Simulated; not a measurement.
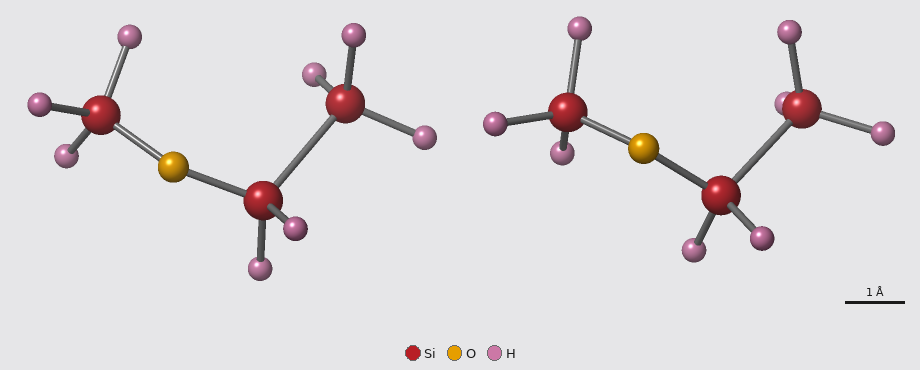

Two geometries of Si3H8O, drawn at one scale. One is the start of a relaxation, the other its converged end. A ball-and-stick model, seen at a tilt.

The calculation used RKS B3LYP-D4/6-31G*. Settings: no spin polarisation; force threshold 0.02 eV/Å; at most 40 steps.

Question: Which geometry has the lower energy?

Answer: The left one is the relaxed one. The run prepares the start of a later molecular dynamics calculation, from a guessed geometry. After 16 geometry steps the energy has fallen by 0.300 eV. Largest force component: 1.1 eV/Å at the start, 0.017 eV/Å at the end. The forces were under the threshold at step 7 (counted from 0), but the run went on from there. An H atom moves most after the best rigid fit: 0.61 Å. By element the largest moves are H 0.61 Å, O 0.50 Å, Si 0.17 Å. Among the contacts that change: Si–Si 2.218 → 2.351 Å, H–Si 1.460 → 1.489 Å, O–Si 1.680 → 1.652 Å. Among the angles between lasting bonds that change: Si–O–Si 125.0° → 143.9°, O–Si–Si 109.5° → 112.0°, Si–Si–H 109.5° → 111.7°. Among other motions, groups turn about O–Si by about 45°, Si–Si by about 40°, O–Si by about 30°.

Run time: the B3LYP-D4/6-31G* relaxation behind this (12 atoms in its input) took 83 s of wall time on one thread of Arm Neoverse V2, with a peak memory of 0.19 GiB. The command was `dft run input.yaml --threads 1 --pin off --max-ram 2048MiB --backend cpu --events-out ev --progress --plain --runs-dir out`. The host was shared, so the time is rough. The program was a development build.
